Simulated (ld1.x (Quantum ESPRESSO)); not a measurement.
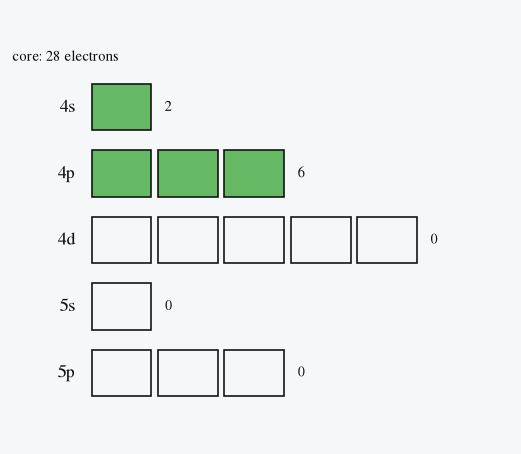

**Figure 1.** The valence shells of the reference configuration: a box for each of the 2l + 1 orbitals, shaded by the share of the shell that is filled, with the electron count at the right.

## Rb: pseudopotential generation (part 1 of 2)

System: rubidium (Rb, Z = 37), core [Ar] 3d10, reference valence 4s2 4p6 4d0 5s0 5p0 (an ion of charge +1), valence charge 9.
Method: PAW potential, PBE, scalar-relativistic, made with ld1.x (Quantum ESPRESSO) 7.5.

## Key numbers

- outcome: generated, but the overlap operator is not positive, so unusable
- largest excitation error: +31 meV (all-electron minus pseudo) for 4s1 4p6 4d0 5s1 5p0, out of 7 test configurations
- lowest eigenvalue of the overlap operator S in a Bessel basis (separate test): -10 (d channel); it is negative, so in a basis up to 400 Ry S is not positive definite
- density cutoff estimated by the generator: 96 Ry
- range over which the phases arctan(r u′/u) at the test radius agree within 0.05 rad (a looser test near the poles than one of phase shifts): s: up to about 1.4 Ry; p: up to about 1.9 Ry; d: not judged
- hardware: 1 CPU thread, shared host
- wall time: 2.9 s

## Notes

The s, p and d channels couldn't be tested for ghost states or cutoffs, since the overlap operator isn't positive definite there.

## The input
```
 &input
   title='Rb', zed=37., rel=1, dft='PBE', iswitch=3,
   config='[Kr] 4d0 5s0 5p0',
   nld=3, rlderiv=4.35, eminld=-5.0, emaxld=5.0, deld=0.02
 /
 &inputp
   pseudotype=3, lpaw=.true., tm=.true., lloc=-1, rcloc=1.95,
   nlcc=.true., new_core_ps=.true., rcore=1.75,
   which_augfun='PSQ', rmatch_augfun_nc=.true.,
   file_pseudopw='Rb.UPF', file_wfcaegen='ae.wfc', file_wfcncgen='nc.wfc', file_beta='beta', file_chi='chi', file_wfcusgen='us.wfc'
 /
6
4S  1  0   2.00   0.00  1.90  2.15  0.0
5S  2  0   0.00   0.00  1.90  2.15  0.0
4P  2  1   6.00   0.00  2.25  2.65  0.0
5P  3  1   0.00   0.00  2.25  2.65  0.0
4D  3  2   0.00   0.00  3.60  4.00  0.0
4D  3  2   0.00   0.50  3.60  4.00  0.0
 &test
   configts(1)='4s2 4p6 4d0 5s0 5p0'
 /
```

## Input of the test run
```
 &input
   title='Rb', zed=37., rel=1, dft='PBE', iswitch=2,
   config='[Kr] 4d0 5s0 5p0'
 /
 &test
   file_pseudo='Rb.UPF', nconf=8,
   configts(1)='4s2 4p6 4d0 5s0 5p0',
   configts(2)='4s2 4p6 4d0 5s1 5p0',
   configts(3)='4s2 4p6 4d0 5s0.5 5p0',
   configts(4)='4s2 4p6 4d0 5s0 5p1',
   configts(5)='4s2 4p6 4d1 5s0 5p0',
   configts(6)='4s1 4p6 4d0 5s1 5p0',
   configts(7)='4s2 4p5 4d0 5s1 5p0',
   configts(8)='4s2 4p6 4d0.5 5s0.5 5p0'
 /
```

Run as:
```bash
ld1.x < Rb.in > Rb.out
```

## Output
```
     Program LD1 v.7.5
     --------------------------- All-electron run ----------------------------

     Rb
     scalar relativistic calculation

     atomic number is 37.00
     dft =PBE   lsd =0 sic =0 latt =0  beta=0.20 tr2=1.0E-14
     Exchange-correlation= PBE
                           (   1   4   3   4   0   0   0)
     mesh =1219 r(mesh) = 100.89517 a.u. xmin = -7.00 dx = 0.01250
     1 Ry =  13.60569312 eV, c = 137.03599908

     n l     nl                  e(Ry)          e(Ha)          e(eV)
     1 0     1S 1( 2.00)     -1105.3909      -552.6954    -15039.6092
     2 0     2S 1( 2.00)      -148.0280       -74.0140     -2014.0231
     2 1     2P 1( 6.00)      -131.2708       -65.6354     -1786.0298
     3 0     3S 1( 2.00)       -22.3276       -11.1638      -303.7826
     3 1     3P 1( 6.00)       -16.9530        -8.4765      -230.6567
     4 0     4S 1( 2.00)        -2.7658        -1.3829       -37.6307
     4 1     4P 1( 6.00)        -1.5913        -0.7956       -21.6504
     3 2     3D 1(10.00)        -8.0660        -4.0330      -109.7435
     4 2     4D 1( 0.00)        -0.2750        -0.1375        -3.7416
     5 0     5S 1( 0.00)        -0.4445        -0.2222        -6.0474
     5 1     5P 1( 0.00)        -0.2643        -0.1322        -3.5966

     final scf error:  4.7E-15 reached in  39 iterations

     Etot =   -5962.091956 Ry,   -2981.045978 Ha,  -81118.393518 eV

     Ekin =    6106.177693 Ry,    3053.088847 Ha,   83078.779849 eV
     Encl =  -14353.429123 Ry,   -7176.714561 Ha, -195288.351903 eV
     Eh   =    2486.279532 Ry,    1243.139766 Ha,   33827.556326 eV
     Exc  =    -201.120058 Ry,    -100.560029 Ha,   -2736.377790 eV

     normalization and overlap integrals

     s(1S/1S) =  1.000000  <r> =   0.0403  <r2> =    0.0022  r(max) =   0.0264
     s(2S/2S) =  1.000000  <r> =   0.1778  <r2> =    0.0373  r(max) =   0.1498
     s(2P/2P) =  1.000000  <r> =   0.1551  <r2> =    0.0294  r(max) =   0.1196
     s(3S/3S) =  1.000000  <r> =   0.5105  <r2> =    0.2994  r(max) =   0.4500
     s(3P/3P) =  1.000000  <r> =   0.5187  <r2> =    0.3145  r(max) =   0.4444
     s(4S/4S) =  1.000000  <r> =   1.4534  <r2> =    2.4084  r(max) =   1.2543
     s(4P/4P) =  1.000000  <r> =   1.7144  <r2> =    3.4047  r(max) =   1.4213
     s(3D/3D) =  1.000000  <r> =   0.5253  <r2> =    0.3382  r(max) =   0.3922
     s(4D/4D) =  1.000000  <r> =   3.6665  <r2> =   16.6145  r(max) =   2.6224
     s(5S/5S) =  1.000000  <r> =   4.2902  <r2> =   20.8132  r(max) =   3.7681
     s(5P/5P) =  1.000000  <r> =   5.5869  <r2> =   35.6427  r(max) =   4.7783

     ------------------------ End of All-electron run ------------------------

     --------------------- Generating PAW atomic setup --------------------

      Generating local potential from pseudized AE potential:
      Matching radius rcloc =   1.9500

      Local pseudo, rcloc= 1.943 Estimated cut-off energy=     6.40 Ry

      Computing core charge for nlcc:

       r > 1.76 : true rho core
      Core charge pseudized with two Bessel functions
      Integrated core pseudo-charge :   0.74
      Wfc-us  4S rcutus= 2.147  Estimated cut-off energy=    11.51 Ry
      Wfc-us  5S rcutus= 2.147  Estimated cut-off energy=    22.71 Ry
      Wfc-us  4P rcutus= 2.622  Estimated cut-off energy=    12.18 Ry
      Wfc-us  5P rcutus= 2.622  Estimated cut-off energy=    22.50 Ry
      Wfc-us  4D rcutus= 4.011  Estimated cut-off energy=     7.09 Ry
      Wfc-us  4D rcutus= 4.011  Estimated cut-off energy=    13.38 Ry

     Required augmentation: PSQ   radius:    4.000000

     Q pseudized with Bessel functions
     Expected ecutrho=      95.8081 due to l1=  0   l2=  2

     Estimated PAW energy = -239.549881 Ryd

     The PAW screened D coefficients
     4.30716     1.77375     0.00000     0.00000     0.00000     0.00000
     1.77375     0.69069     0.00000     0.00000     0.00000     0.00000
     0.00000     0.00000     0.02581     0.36755     0.00000     0.00000
     0.00000     0.00000     0.36755     0.16185     0.00000     0.00000
     0.00000     0.00000     0.00000     0.00000    -0.08859     0.09735
     0.00000     0.00000     0.00000     0.00000     0.09735    -0.16574

     The PAW descreened D coefficients (US)
     0.71770     0.02295     0.00000     0.00000     0.00000     0.00000
     0.02295    -0.08218     0.00000     0.00000     0.00000     0.00000
     0.00000     0.00000     1.73981     0.04969     0.00000     0.00000
     0.00000     0.00000     0.04969    -0.43519     0.00000     0.00000
     0.00000     0.00000     0.00000     0.00000     0.89993     0.66437
     0.00000     0.00000     0.00000     0.00000     0.66437    -2.41477

     ------------------- End of pseudopotential generation -------------------

     --------------------------- All-electron run ----------------------------

     Rb
     scalar relativistic calculation

     atomic number is 37.00
     dft = SLA  PW   PBX  PBC   lsd =0 sic =0 latt =0  beta=0.20 tr2=1.0E-14
     Exchange-correlation=  SLA  PW   PBX  PBC
                           (   1   4   3   4   0   0   0)
     mesh =1219 r(mesh) = 100.89517 a.u. xmin = -7.00 dx = 0.01250
     1 Ry =  13.60569312 eV, c = 137.03599908

     n l     nl                  e(Ry)          e(Ha)          e(eV)
     1 0     1S 1( 2.00)     -1105.3909      -552.6954    -15039.6092
     2 0     2S 1( 2.00)      -148.0280       -74.0140     -2014.0231
     2 1     2P 1( 6.00)      -131.2708       -65.6354     -1786.0298
     3 0     3S 1( 2.00)       -22.3276       -11.1638      -303.7826
     3 1     3P 1( 6.00)       -16.9530        -8.4765      -230.6567
     4 0     4S 1( 2.00)        -2.7658        -1.3829       -37.6307
     4 1     4P 1( 6.00)        -1.5913        -0.7956       -21.6504
     3 2     3D 1(10.00)        -8.0660        -4.0330      -109.7435
     4 2     4D 1( 0.00)        -0.2750        -0.1375        -3.7416
     5 0     5S 1( 0.00)        -0.4445        -0.2222        -6.0474
     5 1     5P 1( 0.00)        -0.2643        -0.1322        -3.5966

     final scf error:  4.7E-15 reached in  39 iterations

     Etot =   -5962.091956 Ry,   -2981.045978 Ha,  -81118.393518 eV

     Ekin =    6106.177693 Ry,    3053.088847 Ha,   83078.779849 eV
     Encl =  -14353.429123 Ry,   -7176.714561 Ha, -195288.351903 eV
     Eh   =    2486.279532 Ry,    1243.139766 Ha,   33827.556326 eV
     Exc  =    -201.120058 Ry,    -100.560029 Ha,   -2736.377790 eV

     normalization and overlap integrals

     s(1S/1S) =  1.000000  <r> =   0.0403  <r2> =    0.0022  r(max) =   0.0264
     s(2S/2S) =  1.000000  <r> =   0.1778  <r2> =    0.0373  r(max) =   0.1498
     s(2P/2P) =  1.000000  <r> =   0.1551  <r2> =    0.0294  r(max) =   0.1196
     s(3S/3S) =  1.000000  <r> =   0.5105  <r2> =    0.2994  r(max) =   0.4500
     s(3P/3P) =  1.000000  <r> =   0.5187  <r2> =    0.3145  r(max) =   0.4444
     s(4S/4S) =  1.000000  <r> =   1.4534  <r2> =    2.4084  r(max) =   1.2543
     s(4P/4P) =  1.000000  <r> =   1.7144  <r2> =    3.4047  r(max) =   1.4213
     s(3D/3D) =  1.000000  <r> =   0.5253  <r2> =    0.3382  r(max) =   0.3922
     s(4D/4D) =  1.000000  <r> =   3.6665  <r2> =   16.6145  r(max) =   2.6224
     s(5S/5S) =  1.000000  <r> =   4.2902  <r2> =   20.8132  r(max) =   3.7681
     s(5P/5P) =  1.000000  <r> =   5.5869  <r2> =   35.6427  r(max) =   4.7783

     ------------------------ End of All-electron run ------------------------

     Computing logarithmic derivative in   4.35076
     Computing logarithmic derivative in   4.35076
     Computing the partial wave expansion
     R is outside the sphere for l=    0 j= 0.00
     R is outside the sphere for l=    0 j= 0.00
     R is outside the sphere for l=    1 j= 0.00
     R is outside the sphere for l=    1 j= 0.00
     R is outside the sphere for l=    2 j= 0.00
     R is outside the sphere for l=    2 j= 0.00

     ---------------------- Testing the pseudopotential ----------------------

     Rb
     scalar relativistic calculation

     atomic number is 37.00   valence charge is  9.00
     dft = SLA  PW   PBX  PBC   lsd =0 sic =0 latt =0  beta=0.20 tr2=1.0E-14
     mesh =1219 r(mesh) = 100.89517 xmin = -7.00 dx = 0.01250

     n l     nl             e AE (Ry)        e PS (Ry)    De AE-PS (Ry)
     1 0     4S   1( 2.00)       -2.76580       -2.76580       -0.00000
     2 1     4P   1( 6.00)       -1.59127       -1.59127       -0.00000
     3 2     4D   1( 0.00)       -0.27500       -0.27500       -0.00000
     2 0     5S   1( 0.00)       -0.44447       -0.44447       -0.00001
     3 1     5P   1( 0.00)       -0.26435       -0.26435       -0.00000

     eps = 7.9E-16  iter =  3

     Etot =   -5962.091956 Ry,   -2981.045978 Ha,  -81118.393518 eV
     Etotps =  -239.549880 Ry,    -119.774940 Ha,   -3259.242156 eV

     Ekin =      74.992607 Ry,      37.496303 Ha,    1020.326394 eV
     Encl =    -148.491699 Ry,     -74.245849 Ha,   -2020.332483 eV
     Ehrt =      35.069271 Ry,      17.534636 Ha,     477.141743 eV
     Ecxc =    -201.120059 Ry,    -100.560030 Ha,   -2736.377810 eV
     (Ecc =      -0.562157 Ry,      -0.281078 Ha,      -7.648529 eV)

     ---------------------- End of pseudopotential test ----------------------
```

## Output of the test run (extracts)
```
     ---------------------- Testing the pseudopotential ----------------------

     Rb
     scalar relativistic calculation

     atomic number is 37.00   valence charge is  9.00
     dft =SLA  PW   PBX  PBC   lsd =0 sic =0 latt =0  beta=0.20 tr2=1.0E-14
     mesh =1219 r(mesh) = 100.89517 xmin = -7.00 dx = 0.01250

     n l     nl             e AE (Ry)        e PS (Ry)    De AE-PS (Ry)
     1 0     4S   1( 2.00)       -2.76580       -2.76580       -0.00000
     2 1     4P   1( 6.00)       -1.59127       -1.59127       -0.00000
     3 2     4D   1( 0.00)       -0.27500       -0.27500       -0.00000
     2 0     5S   1( 0.00)       -0.44447       -0.44447       -0.00001
     3 1     5P   1( 0.00)       -0.26435       -0.26435       -0.00000

     eps = 7.9E-16  iter =  3

     Etot =   -5962.091956 Ry,   -2981.045978 Ha,  -81118.393519 eV
     Etotps =  -239.549880 Ry,    -119.774940 Ha,   -3259.242156 eV

     Ekin =      74.992607 Ry,      37.496303 Ha,    1020.326394 eV
     Encl =    -148.491699 Ry,     -74.245849 Ha,   -2020.332483 eV
     Ehrt =      35.069271 Ry,      17.534636 Ha,     477.141743 eV
     Ecxc =    -201.120059 Ry,    -100.560030 Ha,   -2736.377810 eV
     (Ecc =      -0.562157 Ry,      -0.281078 Ha,      -7.648529 eV)

     ---------------------- End of pseudopotential test ----------------------

     ---------------------- Testing the pseudopotential ----------------------

     Rb
     scalar relativistic calculation

     atomic number is 37.00   valence charge is  9.00
     dft =SLA  PW   PBX  PBC   lsd =0 sic =0 latt =0  beta=0.20 tr2=1.0E-14
     mesh =1219 r(mesh) = 100.89517 xmin = -7.00 dx = 0.01250

     n l     nl             e AE (Ry)        e PS (Ry)    De AE-PS (Ry)
     1 0     4S   1( 2.00)       -2.34410       -2.34420        0.00010
     2 1     4P   1( 6.00)       -1.17332       -1.17337        0.00004
     3 2     4D   1( 0.00)        0.00026        0.00008        0.00018
     2 0     5S   1( 1.00)       -0.16400       -0.16399       -0.00001
     3 1     5P   1( 0.00)       -0.05503       -0.05504        0.00001

     eps = 5.8E-17  iter = 11

     Etot =   -5962.397269 Ry,   -2981.198635 Ha,  -81122.547526 eV
     Etotps =  -239.855198 Ry,    -119.927599 Ha,   -3263.396215 eV
     dEtot_ae =      -0.305314 Ry
     dEtot_ps =      -0.305318 Ry,   Delta E=       0.000004 Ry

     Ekin =      75.278200 Ry,      37.639100 Ha,    1024.212084 eV
     Encl =    -152.421511 Ry,     -76.210756 Ha,   -2073.800306 eV
     Ehrt =      38.616978 Ry,      19.308489 Ha,     525.410755 eV
     Ecxc =    -201.328865 Ry,    -100.664432 Ha,   -2739.218748 eV
     (Ecc =      -0.562157 Ry,      -0.281078 Ha,      -7.648529 eV)

     ---------------------- End of pseudopotential test ----------------------

     ---------------------- Testing the pseudopotential ----------------------

     Rb
     scalar relativistic calculation

     atomic number is 37.00   valence charge is  9.00
     dft =SLA  PW   PBX  PBC   lsd =0 sic =0 latt =0  beta=0.20 tr2=1.0E-14
     mesh =1219 r(mesh) = 100.89517 xmin = -7.00 dx = 0.01250

     n l     nl             e AE (Ry)        e PS (Ry)    De AE-PS (Ry)
     1 0     4S   1( 2.00)       -2.53975       -2.53982        0.00007
     2 1     4P   1( 6.00)       -1.36772       -1.36775        0.00003
     3 2     4D   1( 0.00)       -0.12104       -0.11928       -0.00176
     2 0     5S   1( 0.50)       -0.30291       -0.30291       -0.00001
     3 1     5P   1( 0.00)       -0.16522       -0.16523        0.00001

     eps = 2.5E-15  iter = 11

     Etot =   -5962.281266 Ry,   -2981.140633 Ha,  -81120.969215 eV
     Etotps =  -239.739191 Ry,    -119.869596 Ha,   -3261.817868 eV
     dEtot_ae =      -0.189310 Ry
     dEtot_ps =      -0.189311 Ry,   Delta E=       0.000001 Ry

     Ekin =      75.166418 Ry,      37.583209 Ha,    1022.691210 eV
     Encl =    -150.605313 Ry,     -75.302657 Ha,   -2049.089673 eV
     Ehrt =      36.926955 Ry,      18.463478 Ha,     502.416819 eV
     Ecxc =    -201.227251 Ry,    -100.613625 Ha,   -2737.836224 eV
     (Ecc =      -0.562157 Ry,      -0.281078 Ha,      -7.648529 eV)

     ---------------------- End of pseudopotential test ----------------------

     ---------------------- Testing the pseudopotential ----------------------

     Rb
     scalar relativistic calculation

     atomic number is 37.00   valence charge is  9.00
     dft =SLA  PW   PBX  PBC   lsd =0 sic =0 latt =0  beta=0.20 tr2=1.0E-14
     mesh =1219 r(mesh) = 100.89517 xmin = -7.00 dx = 0.01250

     n l     nl             e AE (Ry)        e PS (Ry)    De AE-PS (Ry)
     1 0     4S   1( 2.00)       -2.45002       -2.45017        0.00015
     2 1     4P   1( 6.00)       -1.27704       -1.27713        0.00009
     3 2     4D   1( 0.00)       -0.04535       -0.04383       -0.00152
     2 0     5S   1( 0.00)       -0.21400       -0.21400        0.00000
     3 1     5P   1( 1.00)       -0.09887       -0.09887        0.00000

     eps = 6.3E-16  iter =  9

     Etot =   -5962.285541 Ry,   -2981.142770 Ha,  -81121.027377 eV
     Etotps =  -239.743480 Ry,    -119.871740 Ha,   -3261.876215 eV
     dEtot_ae =      -0.193585 Ry
     dEtot_ps =      -0.193600 Ry,   Delta E=       0.000015 Ry

     Ekin =      75.196207 Ry,      37.598104 Ha,    1023.096520 eV
     Encl =    -151.394308 Ry,     -75.697154 Ha,   -2059.824489 eV
     Ehrt =      37.719981 Ry,      18.859991 Ha,     513.206492 eV
     Ecxc =    -201.265361 Ry,    -100.632681 Ha,   -2738.354738 eV
     (Ecc =      -0.562157 Ry,      -0.281078 Ha,      -7.648529 eV)

     ---------------------- End of pseudopotential test ----------------------

     ---------------------- Testing the pseudopotential ----------------------

     Rb
     scalar relativistic calculation

     atomic number is 37.00   valence charge is  9.00
     dft =SLA  PW   PBX  PBC   lsd =0 sic =0 latt =0  beta=0.20 tr2=1.0E-14
     mesh =1219 r(mesh) = 100.89517 xmin = -7.00 dx = 0.01250

     n l     nl             e AE (Ry)        e PS (Ry)    De AE-PS (Ry)
     1 0     4S   1( 2.00)       -2.43391       -2.43210       -0.00181
     2 1     4P   1( 6.00)       -1.26269       -1.26187       -0.00082
     3 2     4D   1( 1.00)       -0.04597       -0.04585       -0.00012
     2 0     5S   1( 0.00)       -0.21044       -0.21164        0.00120
     3 1     5P   1( 0.00)       -0.09738       -0.09872        0.00135

     eps = 3.4E-15  iter = 28

     Etot =   -5962.232612 Ry,   -2981.116306 Ha,  -81120.307241 eV
     Etotps =  -239.688873 Ry,    -119.844437 Ha,   -3261.133258 eV
     dEtot_ae =      -0.140656 Ry
     dEtot_ps =      -0.138993 Ry,   Delta E=      -0.001663 Ry

     Ekin =      75.346519 Ry,      37.673259 Ha,    1025.141615 eV
     Encl =    -151.592995 Ry,     -75.796498 Ha,   -2062.527774 eV
     Ehrt =      37.855428 Ry,      18.927714 Ha,     515.049335 eV
     Ecxc =    -201.297825 Ry,    -100.648913 Ha,   -2738.796433 eV
     (Ecc =      -0.562157 Ry,      -0.281078 Ha,      -7.648529 eV)

     ---------------------- End of pseudopotential test ----------------------

     ---------------------- Testing the pseudopotential ----------------------

     Rb
     scalar relativistic calculation

     atomic number is 37.00   valence charge is  9.00
     dft =SLA  PW   PBX  PBC   lsd =0 sic =0 latt =0  beta=0.20 tr2=1.0E-14
     mesh =1219 r(mesh) = 100.89517 xmin = -7.00 dx = 0.01250

     n l     nl             e AE (Ry)        e PS (Ry)    De AE-PS (Ry)
     1 0     4S   1( 1.00)       -3.22487       -3.21976       -0.00511  !
     2 1     4P   1( 6.00)       -2.00050       -1.99862       -0.00188
     3 2     4D   1( 0.00)       -0.49760       -0.60069        0.10309  !
     2 0     5S   1( 1.00)       -0.59803       -0.59795       -0.00008
     3 1     5P   1( 0.00)       -0.39105       -0.39039       -0.00067

     eps = 1.2E-15  iter = 22

     Etot =   -5959.623811 Ry,   -2979.811905 Ha,  -81084.812698 eV
     Etotps =  -237.084007 Ry,    -118.542004 Ha,   -3225.692247 eV
     dEtot_ae =       2.468145 Ry
     dEtot_ps =       2.465873 Ry,   Delta E=       0.002272 Ry

     Ekin =      72.234291 Ry,      36.117145 Ha,     982.797593 eV
     Encl =    -140.622677 Ry,     -70.311339 Ha,   -1913.268995 eV
     Ehrt =      31.685384 Ry,      15.842692 Ha,     431.101605 eV
     Ecxc =    -200.381004 Ry,    -100.190502 Ha,   -2726.322450 eV
     (Ecc =      -0.562157 Ry,      -0.281078 Ha,      -7.648529 eV)

     ---------------------- End of pseudopotential test ----------------------
```

(Continued in part 2.)
